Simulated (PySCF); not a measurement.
## SnH$_{2}$ClO: calculation of the molecule and its ions

- system: SnH$_{2}$ClO, multiplicity 2
- method: ADC(3)/LANL08, UHF, core potentials lanl08 (PySCF 2.14.0)

A bond length was changed on purpose from its optimised value.

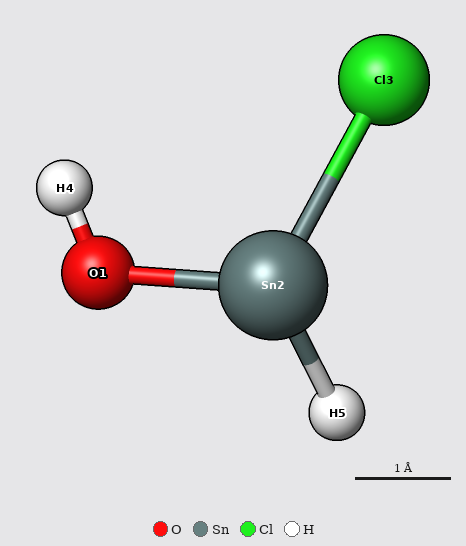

Fig. 1: The input geometry (ball-and-stick view, seen on its broad side; atoms are numbered from 1 in the order of the input). Sticks mark near contacts. Bond lengths as drawn: Cl–Sn 2.59 Å, H–O 0.96 Å, H–Sn 1.74 Å and O–Sn 1.96 Å.

## Input (calc.py)
```python
from pyscf import gto, adc

molecule = gto.M(
    atom='mol.xyz',
    charge=0,
    verbose=4,
    basis={'default': 'lanl08', 'O': '6-311g**', 'H': '6-311g**'},
    spin=1,
    max_memory=1860,
    ecp={'Sn': 'lanl08', 'Cl': 'lanl08'},
)

mf = molecule.UHF()
mf.max_cycle = 100
mf.kernel()
if not mf.converged:
    mf = mf.newton().run(mf.mo_coeff, mf.mo_occ)

myadc = adc.ADC(mf, frozen=1)
myadc.method = 'adc(3)'

myadc.method_type = 'ip'
e, vec, osc, x = myadc.kernel(nroots=3)

roots = e * 27.211386
print('root  energy (eV)  strength')
for i, (w, f) in enumerate(zip(roots, osc), 1):
    print('%3d %10.4f %10.5f' % (i, w, f))
```

## File mol.xyz
```
5

O     -1.342060     0.205350    -0.720430
Sn     0.620240     0.254450    -0.658830
Cl     1.263300    -1.237700     1.355600
H     -1.711760    -0.654850    -0.501330
H      0.986240     1.901850    -0.248930
```

Machine: 1 thread of Intel Xeon (Granite Rapids), 192 GiB of memory available, shared host.

Launch command:
```bash
OMP_NUM_THREADS=1 python calc.py
```

## Output
```
PySCF version 2.14.0

[INPUT] num. atoms = 5
[INPUT] num. electrons = 21
[INPUT] charge = 0
[INPUT] spin (= nelec alpha-beta = 2S) = 1
[INPUT] symmetry False subgroup None
[INPUT] Mole.unit = angstrom
[INPUT] Symbol           X                Y                Z      unit          X                Y                Z       unit  Magmom
[INPUT]  1 O     -1.342060000000   0.205350000000  -0.720430000000 AA   -2.536125842734   0.388055259679  -1.361415391920 Bohr   0.0
[INPUT]  2 Sn     0.620240000000   0.254450000000  -0.658830000000 AA    1.172083731500   0.480840812396  -1.245008262647 Bohr   0.0
[INPUT]  3 Cl     1.263300000000  -1.237700000000   1.355600000000 AA    2.387291013163  -2.338914024374   2.561712734460 Bohr   0.0
[INPUT]  4 H     -1.711760000000  -0.654850000000  -0.501330000000 AA   -3.234757590985  -1.237487152671  -0.947376398028 Bohr   0.0
[INPUT]  5 H      0.986240000000   1.901850000000  -0.248930000000 AA    1.863723493091   3.593975630004  -0.470409524188 Bohr   0.0

nuclear repulsion = 32.6573426907719
number of shells = 28
number of NR pGTOs = 71
number of NR cGTOs = 54
basis = {'default': 'lanl08', 'O': '6-311g**', 'H': '6-311g**'}
ecp = {'Sn': 'lanl08', 'Cl': 'lanl08'}

******** <class 'pyscf.scf.uhf.UHF'> ********
method = UHF
initial guess = minao
damping factor = 0
level_shift factor = 0
DIIS = <class 'pyscf.scf.diis.CDIIS'>
diis_start_cycle = 1
diis_space = 8
diis_damp = 0
SCF conv_tol = 1e-09
SCF conv_tol_grad = None
SCF max_cycles = 100
direct_scf = True
direct_scf_tol = 1e-13
number electrons alpha = 11  beta = 10
Set gradient conv threshold to 3.16228e-05
init E= -81.6561624790104
  alpha nocc = 11  HOMO = -0.212306201473382  LUMO = -0.0218271039506146
  beta  nocc = 10  HOMO = -0.469200238152969  LUMO = -0.212306201473382

WARN: HOMO -0.212306201473382 >= LUMO -0.212306201473382

cycle= 1 E= -93.9332437041281  delta_E= -12.3  |g|= 0.567  |ddm|= 9.28
  alpha nocc = 11  HOMO = -0.344827092768818  LUMO = 0.0557606085353111
  beta  nocc = 10  HOMO = -0.37825431701532  LUMO = -0.0801461825766197
  HOMO = -0.344827092769  LUMO = -0.0801461825766  gap/eV = 7.20233
cycle= 2 E= -93.9959142273313  delta_E= -0.0627  |g|= 0.297  |ddm|= 1.04
  alpha nocc = 11  HOMO = -0.368020057978427  LUMO = 0.0633614257892593
  beta  nocc = 10  HOMO = -0.418258102600356  LUMO = -0.0620338748062323
  HOMO = -0.368020057978  LUMO = -0.0620338748062  gap/eV = 8.32631
cycle= 3 E= -94.0270265823881  delta_E= -0.0311  |g|= 0.0796  |ddm|= 0.33
  alpha nocc = 11  HOMO = -0.368224755228951  LUMO = 0.0692773992724753
  beta  nocc = 10  HOMO = -0.429134351501255  LUMO = -0.0479322559572068
  HOMO = -0.368224755229  LUMO = -0.0479322559572  gap/eV = 8.71560
cycle= 4 E= -94.0299429288634  delta_E= -0.00292  |g|= 0.0129  |ddm|= 0.113
  alpha nocc = 11  HOMO = -0.369671257606299  LUMO = 0.0703581496975955
  beta  nocc = 10  HOMO = -0.424228081030832  LUMO = -0.0450625050049709
  HOMO = -0.369671257606  LUMO = -0.045062505005  gap/eV = 8.83305
cycle= 5 E= -94.0302726567986  delta_E= -0.00033  |g|= 0.00597  |ddm|= 0.0662
  alpha nocc = 11  HOMO = -0.370963645786027  LUMO = 0.0706955243428297
  beta  nocc = 10  HOMO = -0.427440977752604  LUMO = -0.0429368017920879
  HOMO = -0.370963645786  LUMO = -0.0429368017921  gap/eV = 8.92607
cycle= 6 E= -94.0303619054905  delta_E= -8.92e-05  |g|= 0.00213  |ddm|= 0.0497
  alpha nocc = 11  HOMO = -0.371011944861756  LUMO = 0.0707436150221094
  beta  nocc = 10  HOMO = -0.427365118393045  LUMO = -0.0428814382712304
  HOMO = -0.371011944862  LUMO = -0.0428814382712  gap/eV = 8.92889
cycle= 7 E= -94.0303758162627  delta_E= -1.39e-05  |g|= 0.00106  |ddm|= 0.0177
  alpha nocc = 11  HOMO = -0.371003765934859  LUMO = 0.070814388969852
  beta  nocc = 10  HOMO = -0.427630036903052  LUMO = -0.042866680604071
  HOMO = -0.371003765935  LUMO = -0.0428666806041  gap/eV = 8.92906
cycle= 8 E= -94.0303803289753  delta_E= -4.51e-06  |g|= 0.000526  |ddm|= 0.00913
  alpha nocc = 11  HOMO = -0.370949842250475  LUMO = 0.0708821148209075
  beta  nocc = 10  HOMO = -0.427671163990405  LUMO = -0.0428906303334173
  HOMO = -0.37094984225  LUMO = -0.0428906303334  gap/eV = 8.92695
cycle= 9 E= -94.0303816104177  delta_E= -1.28e-06  |g|= 0.000224  |ddm|= 0.00482
  alpha nocc = 11  HOMO = -0.370949700531341  LUMO = 0.0709006812634713
  beta  nocc = 10  HOMO = -0.427669421298334  LUMO = -0.0429064541555491
  HOMO = -0.370949700531  LUMO = -0.0429064541555  gap/eV = 8.92651
cycle= 10 E= -94.0303818453096  delta_E= -2.35e-07  |g|= 7.06e-05  |ddm|= 0.00287
  alpha nocc = 11  HOMO = -0.370956824278302  LUMO = 0.0709047694856945
  beta  nocc = 10  HOMO = -0.427667436276144  LUMO = -0.0428987869358579
  HOMO = -0.370956824278  LUMO = -0.0428987869359  gap/eV = 8.92691
cycle= 11 E= -94.0303818634082  delta_E= -1.81e-08  |g|= 2.34e-05  |ddm|= 0.000792
  alpha nocc = 11  HOMO = -0.370956404309823  LUMO = 0.0709052741864945
  beta  nocc = 10  HOMO = -0.427665310216185  LUMO = -0.0428973553257848
  HOMO = -0.37095640431  LUMO = -0.0428973553258  gap/eV = 8.92694
cycle= 12 E= -94.0303818647864  delta_E= -1.38e-09  |g|= 1.17e-05  |ddm|= 0.000119
  alpha nocc = 11  HOMO = -0.370955705994263  LUMO = 0.0709048462923949
  beta  nocc = 10  HOMO = -0.427662564019082  LUMO = -0.0428975609656277
  HOMO = -0.370955705994  LUMO = -0.0428975609656  gap/eV = 8.92692
cycle= 13 E= -94.0303818651722  delta_E= -3.86e-10  |g|= 5.91e-06  |ddm|= 8.44e-05
  alpha nocc = 11  HOMO = -0.370955875850633  LUMO = 0.0709046343218308
  beta  nocc = 10  HOMO = -0.427663110518976  LUMO = -0.0428975405473651
  HOMO = -0.370955875851  LUMO = -0.0428975405474  gap/eV = 8.92692
Extra cycle  E= -94.0303818652319  delta_E= -5.97e-11  |g|= 4.33e-06  |ddm|= 1.93e-05
converged SCF energy = -94.0303818652319  <S^2> = 0.76376842  2S+1 = 2.0137214
NotImplementedError: each element of frozen should be None, an integer or a array-like object
```

## What the run reported

- outcome: refused by the program
- SCF energy: −94.030382 hartree
- basis functions: 54
- ⟨S²⟩: 0.764

The field converged, but a later step was refused: “NotImplementedError”

The PySCF run behind this (5 atoms in its input) lasted 0.8 s of wall time on one thread of Intel Xeon 6975P-C (Granite Rapids). The machine was shared with other jobs.
